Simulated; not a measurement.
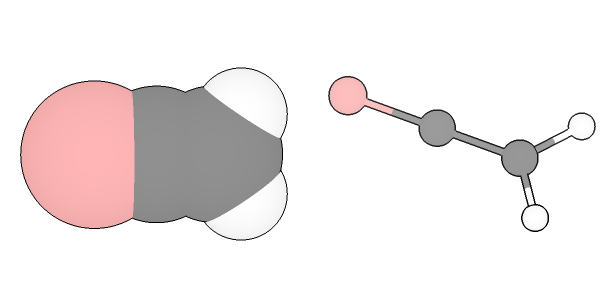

The same structure drawn twice, from different directions. Colours: boron pink, carbon grey, hydrogen white.

Charge −1, singlet. Computed geometry: PBE-D4/def2-SVPD optimisation. No frequency run is at hand to confirm it as a minimum.

What does the picture show?

It has 5 atoms: 2 carbon, 2 hydrogen and 1 boron (C2H2B(-)). The point group is C2v. All atoms lie on one plane. Coordination: 1 C linear; 1 C trigonal planar.

Cost: the calculation behind this (5 atoms in its input) took 6.5 s of wall time on 2 threads of Arm Neoverse V1. The host was shared, so the time is rough. The program was a development build.
